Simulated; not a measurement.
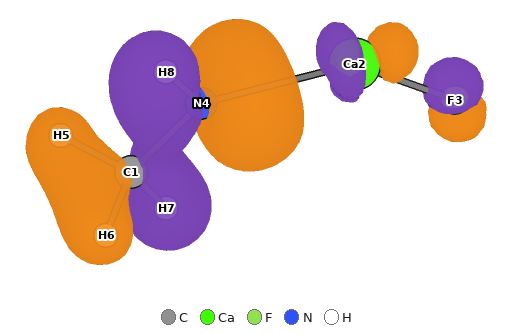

The picture shows: CH$_{4}$CaFN (SMILES C[NH][Ca][F]). The HOMO−1 at ±0.15 Å⁻³ᐟ² (orange and purple are the two phases), seen at an oblique angle.

Geometry: PBE0-D3(BJ)/def2-SVP.

The calculation used an electronic-structure code, isolated molecule in a Gaussian basis; Kohn-Sham density functional theory, functional PBE0.

```xyz
8

C    -1.5411   -0.2588    1.2032
Ca    0.9773    1.7726    0.6412
F     2.5205    1.0987   -0.3903
N    -0.9179    1.0342    1.3490
H    -2.5105   -0.2416    0.6591
H    -1.7396   -0.7829    2.1634
H    -0.8883   -0.9389    0.6239
H    -1.5527    1.6281    1.8871
```

Question: Where does this orbital lie, and at what energy?

Answer: By Hirshfeld shares it lies mainly on N4 (about 50 %), C1 (about 15 %), Ca2 (about 10 %), H8 (about 10 %) and H7 (about 5 %). Its energy is −7.47 eV.

Time and hardware: the run behind this (8 atoms in its input) took 4.8 s of wall time on 2 threads of Arm Neoverse V1. The host was shared with other jobs. The program was a development build.
